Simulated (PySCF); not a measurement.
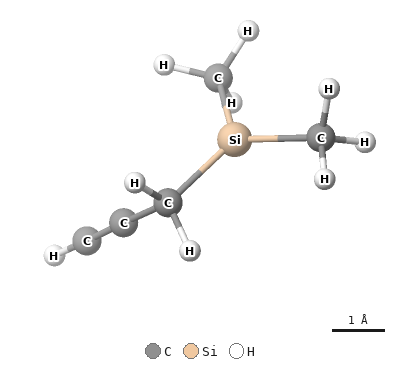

This is the input geometry for a relaxation of C$_{5}$H$_{9}$Si (charge +1). A ball-and-stick model, seen from a free direction.

The start comes from GFN2-xTB. Its atoms were then displaced at random by about 0.01 Å.

All numbers below come from PBE0-D3(BJ)/def2-SVP geometry optimisation, gas phase (PySCF).

```xyz
15

C     3.0540    0.8748    0.1565
C     2.1917    0.0836   -0.1173
C     1.1692   -0.9157   -0.4388
Si   -0.5336   -0.1977   -0.3300
C    -0.8347    1.6234   -0.6656
C    -1.9902   -1.3417    0.1258
H     3.8006    1.5881    0.3821
H     1.3276   -1.7535    0.2515
H     1.3892   -1.2900   -1.4181
H    -1.8420    1.8385   -1.0049
H    -0.1322    2.0090   -1.3830
H    -0.6786    2.2149    0.2608
H    -2.5649   -0.9582    0.9803
H    -2.7182   -1.4264   -0.6827
H    -1.6533   -2.3662    0.3706
```

Predict the outcome.

The energy falls by 0.246 eV in 14 geometry steps. The largest move after the best rigid fit is that of H7, 0.66 Å. Largest moves by element: H 0.66 Å, C 0.40 Å, Si 0.08 Å. Near-neighbour distances that change, for instance: Si4–C6 1.907 → 1.829 Å, Si4–C5 1.876 → 1.823 Å, C3–H9 1.071 → 1.111 Å, C1–H7 1.057 → 1.077 Å. Among the angles between lasting bonds that change: Si4–C3–H8 113.1° → 106.9°, C2–C3–H8 106.4° → 112.3°, Si4–C3–H9 112.2° → 107.0°. Among other motions, groups turn about C3–Si4 by about 25°. Cost: 4 min on 1 thread of Intel(R) Xeon(R) Processor @ 2.50GHz (shared host).

Step by step:

```csv
step,"E − E(0), eV"
0,0.0000
1,-0.1943
2,-0.2237
3,-0.2294
4,-0.2312
5,-0.2322
6,-0.2329
7,-0.2340
8,-0.2355
9,-0.2381
10,-0.2426
11,-0.2442
12,-0.2449
13,-0.2452
14,-0.2455
```

Final geometry:

```xyz
15

C     3.0294    0.9884   -0.2308
C     2.1932    0.1155   -0.1922
C     1.1617   -0.8997   -0.1455
Si   -0.5577   -0.2194   -0.2563
C    -0.7849    1.5777   -0.4622
C    -1.9841   -1.3548   -0.1134
H     3.7911    1.7495   -0.2611
H     1.2101   -1.5070    0.7827
H     1.2681   -1.6470   -0.9605
H    -1.7884    1.8520   -0.8171
H    -0.0022    1.9882   -1.1215
H    -0.6246    2.0477    0.5285
H    -2.6303   -1.0275    0.7216
H    -2.6046   -1.2779   -1.0251
H    -1.6923   -2.4031    0.0402
```

The end point in the same view:

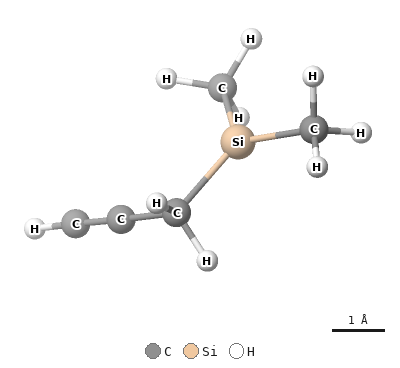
